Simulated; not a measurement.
# A series on the AlB2 structure: BeAl2, BeGa2, BeTl2: table of relaxed lattice constants and trends from a Python script

Wanted for a series on the AlB2 structure: BeAl2, BeGa2, BeTl2: a table of relaxed lattice constants and trends.

Computed with an electronic-structure code through its Python package. Level of theory: DFT PBE, plane waves, PAW.

### Step 1. The system

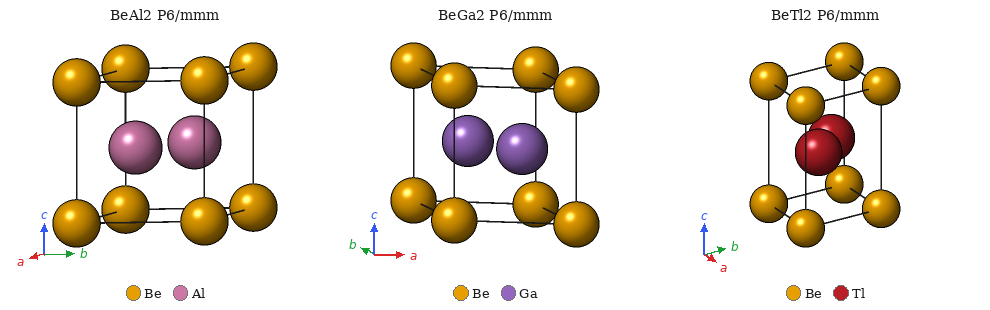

The starting structures, one conventional cell each, each at its own scale.

No structure file is read: the coordinates are typed or built in the script.

### Step 2. The code

Contents of beal2_series.py:

```python
'''Element substitution on the AlB2 prototype.'''

import csv
import warnings

import dft as az
import numpy as np


def alb2(A, B, a):
    return (
        az.Lattice.from_parameters(a, a, 1.1 * a, alpha=90, beta=90, gamma=120)
        .space_group(191)
        .atom(A, (0, 0, 0))
        .atom(B, (1 / 3, 2 / 3, 0.5))
    )


def ground_state(name, crystal, relax=True):
    calc = (
        crystal.calculation()
        .functional('pbe')
        .basis(470)
        .accuracy('low')
        .kpoints(spacing=0.3)
        .occupations('fermi_dirac', width=0.1)
        .stress()
        .band_table()
    )
    if relax:
        calc = calc.relax(force_tolerance=0.02, max_steps=40, cell=True)
    return calc.run(threads=1)

def bulk_modulus(name, outcome, step=0.015):
    # B = -V dP/dV from the pressures of two uniformly scaled cells, atoms held at their fractions
    pressure = []
    for factor in (1 - step, 1.0, 1 + step):
        cell = az.Crystal(lattice=az.Lattice.of(outcome.lattice.cell_ang * factor ** (1 / 3)))
        for site in outcome.report['lattice']['sites']:
            cell = cell.atom(site['symbol'], site['position_frac'])
        pressure.append(np.trace(ground_state(name, cell, relax=False).report['stress_gpa']) / 3)
    slope, bend = (pressure[0] - pressure[2]) / (2 * step), abs(pressure[0] + pressure[2] - 2 * pressure[1])
    # a jump of mesh or basis between the cells shows as a kink: no modulus then
    return float(slope) if bend < 12 * step**2 * abs(slope) + 0.15 and abs(pressure[1]) < 1.5 else float('nan')

def relaxed_twice(name, crystal):
    # the second pass draws mesh and plane waves anew for the relaxed cell
    first = ground_state(name, crystal)
    again = az.Crystal(lattice=az.Lattice.of(first.lattice.cell_ang))
    for site in first.report['lattice']['sites']:
        again = again.atom(site['symbol'], site['position_frac'])
    return ground_state(name, again)


def volume_per_atom(outcome):
    return abs(np.linalg.det(outcome.lattice.cell_ang)) / len(outcome.lattice.sites)

# rough a for each member; the cell is relaxed
warnings.simplefilter('ignore', az.DeckWarning)

phases = {}
phases['BeAl2'] = alb2('Be', 'Al', 3.4)
phases['BeGa2'] = alb2('Be', 'Ga', 3.42)
phases['BeTl2'] = alb2('Be', 'Tl', 3.78)

done = {}
for name, crystal in phases.items():
    try:
        done[name] = relaxed_twice(name, crystal)
    except az.NonConvergedError as error:
        print(name, 'did not converge:', str(error)[:120])

rows = [(name, float(np.linalg.norm(o.lattice.cell_ang[0])), volume_per_atom(o), bulk_modulus(name, o)) for name, o in done.items()]
with open('series.csv', 'w', newline='') as handle:
    writer = csv.writer(handle)
    writer.writerow(['compound', 'a (A)', 'V (A^3/atom)', 'B (GPa)'])
    writer.writerows([round(v, 4) if isinstance(v, float) else v for v in row] for row in rows)
print(open('series.csv').read())
```

### Step 3. Launch

The run is started by

```console
$ python beal2_series.py
```

Standard output:

```text
compound,a (A),V (A^3/atom),B (GPa)
BeAl2,4.4641,15.0709,75.3681
BeGa2,4.5535,15.6071,65.9525
BeTl2,5.4869,25.9173,35.3502
```

It took 2.4 min on 1 thread of Arm Neoverse V1, shared host; peak memory 0.46 GiB.

Lines on the test bed's own set-up are left out of the output.

### Step 4. The engine's runs

One row for each of the 15 runs:

```csv
run,kind of run,system,energy (eV/atom),final volume (Å³/atom),pressure (GPa),SCF cycles in all,CPU time (s)
1,relaxation,BeAl2 (3 atoms),-388.7982,15.06,0.00,76,20
2,relaxation,BeAl2 (3 atoms),-388.7998,15.07,0.00,23,6
3,relaxation,BeGa2 (3 atoms),-2552.5054,15.57,0.00,85,41
4,relaxation,BeGa2 (3 atoms),-2552.5161,15.61,0.00,32,14
5,relaxation,BeTl2 (3 atoms),-7659.5350,25.69,0.00,95,41
6,relaxation,BeTl2 (3 atoms),-7659.5480,25.92,0.00,23,9.4
7,single point,BeAl2 (3 atoms),-388.7935,14.84,1.18,6,1
8,single point,BeAl2 (3 atoms),-388.7998,15.07,0.00,7,0.99
9,single point,BeAl2 (3 atoms),-388.7990,15.30,-1.08,7,0.98
10,single point,BeGa2 (3 atoms),-2552.5070,15.37,1.03,6,1.8
11,single point,BeGa2 (3 atoms),-2552.5077,15.61,-0.01,6,1.9
12,single point,BeGa2 (3 atoms),-2552.5154,15.84,-0.95,8,2.2
13,single point,BeTl2 (3 atoms),-7659.5330,25.53,0.61,6,2
14,single point,BeTl2 (3 atoms),-7659.5338,25.92,0.10,6,1.9
15,single point,BeTl2 (3 atoms),-7659.5475,26.31,-0.45,6,1.6
```

Energies are free energies F = E - TS of the smeared occupations. Totals carry meaning only in balanced differences at one level of theory.

### Step 5. How the relaxation of run 2 went

Step by step:

```
step  E - E(step 1) (eV/cell)  largest force component (eV/Å)  pressure (GPa)  volume (Å³)
   1                   0.0000                          0.0000            0.05        45.18
   2                  -0.0214                          0.0000            0.41        44.97
   3                  -0.0217                          0.0000           -0.04        45.24
   4                  -0.0217                          0.0000            0.00        45.21
   5                  -0.0217                          0.0000            0.00        45.21
```

Step 1 is the start. Step 5 repeats the geometry before it on a plane-wave basis chosen anew for that cell, so its energy need not be comparable with the rows above.

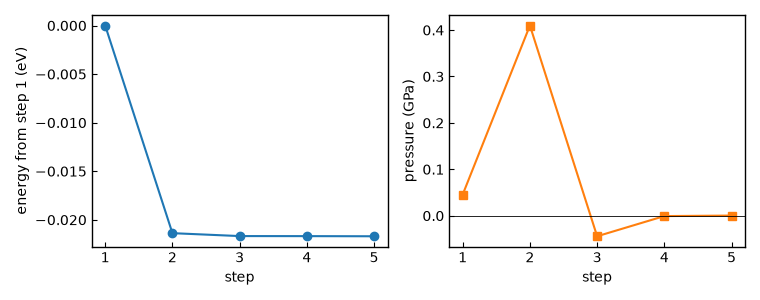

Energy and pressure along the relaxation.

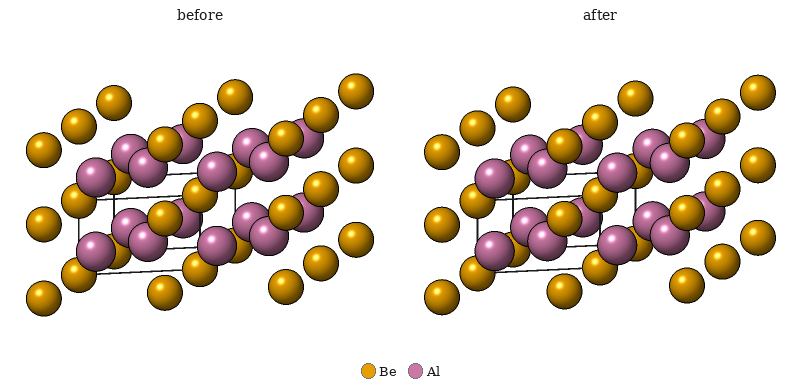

The structure before (left) and after (right) the relaxation, drawn at the same scale. The change is too small to see at this scale.

|  | before | after | change |
| --- | --- | --- | --- |
| a (Å) | 4.412 | 4.464 | +1.2 % |
| b (Å) | 4.412 | 4.464 | +1.2 % |
| c (Å) | 2.680 | 2.620 | -2.2 % |
| volume (Å³/atom) | 15.06 | 15.07 | +0.1 % |
| shortest distance (Å) | 2.547 | 2.577 | +1.2 % |
| space group (0.01 Å) | P6/mmm | P6/mmm | same |

The run keeps the 24 symmetry operations of the start, so it could not have lowered the symmetry.

### Step 6. The relaxation of run 6, step by step

Step by step:

```csv
step,E - E(step 1) (eV/cell),largest force component (eV/Å),pressure (GPa),volume (Å³)
1,0.0000,0.0000,0.08,77.08
2,-0.0360,0.0000,0.14,77.42
3,-0.0361,0.0000,-0.03,77.81
4,-0.0361,0.0000,0.00,77.75
5,-0.0363,0.0000,0.00,77.75
```

Step 1 is the start. Step 5 repeats the geometry before it on a plane-wave basis chosen anew for that cell, so its energy need not be comparable with the rows above.

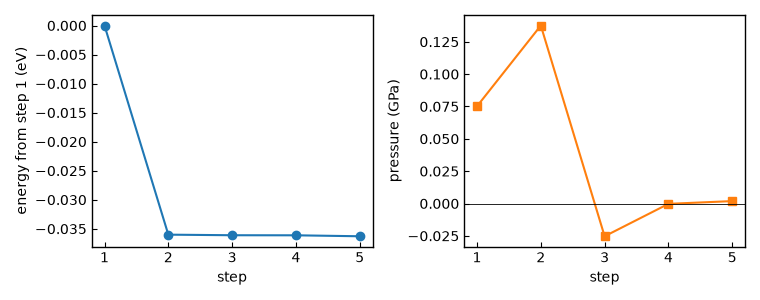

Energy and pressure along the relaxation.

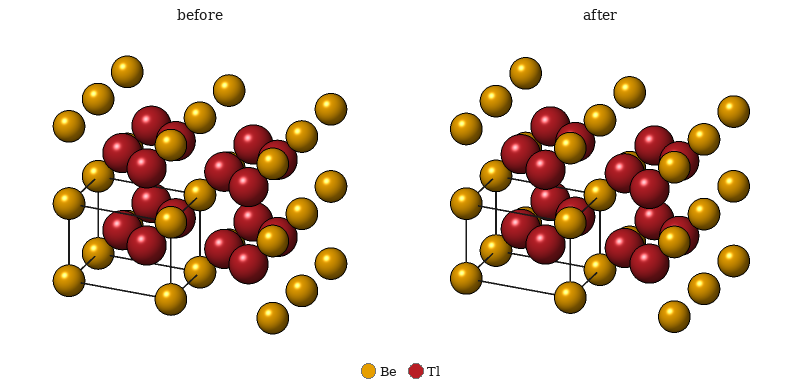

Before and after, at one scale.

|  | before | after | change |
| --- | --- | --- | --- |
| a (Å) | 5.376 | 5.487 | +2.1 % |
| b (Å) | 5.376 | 5.487 | +2.1 % |
| c (Å) | 3.080 | 2.982 | -3.2 % |
| volume (Å³/atom) | 25.69 | 25.92 | +0.9 % |
| shortest distance (Å) | 3.080 | 2.982 | -3.2 % |
| space group (0.01 Å) | P6/mmm | P6/mmm | same |

Forces and stress were held to the start's 24 operations: a distortion of lower symmetry was not tested.

### Step 7. Results

```
                                  quantity                  value
                             runs compared                     15
BeAl2 (run 1): relaxed volume, space group  15.06 Å³/atom, P6/mmm
BeAl2 (run 2): relaxed volume, space group  15.07 Å³/atom, P6/mmm
BeGa2 (run 3): relaxed volume, space group  15.57 Å³/atom, P6/mmm
BeGa2 (run 4): relaxed volume, space group  15.61 Å³/atom, P6/mmm
BeTl2 (run 5): relaxed volume, space group  25.69 Å³/atom, P6/mmm
BeTl2 (run 6): relaxed volume, space group  25.92 Å³/atom, P6/mmm
```

**Reading.** From smallest to largest: BeAl2 (15.07 Å³), BeGa2 (15.61 Å³) and BeTl2 (25.92 Å³). The largest is 72 % above the smallest. In run 2, over 3 moves the cell grew by 0.1 % in volume, and the space group stayed P6/mmm. In run 6, the volume grew by 0.9 % over 3 moves, and the space group stayed P6/mmm. For the metals among these cells the mesh is coarse, so their volumes and pressures are rough. The bulk modulus is taken at fixed shape and positions, an upper value where these are free. Pressure is positive in compression. Spin-orbit coupling, which matters for elements this heavy, is left out. The cells are built on a prototype by substitution; a member may or may not take this structure in nature. Whether this is the phase that is stable at ambient conditions was not tested.
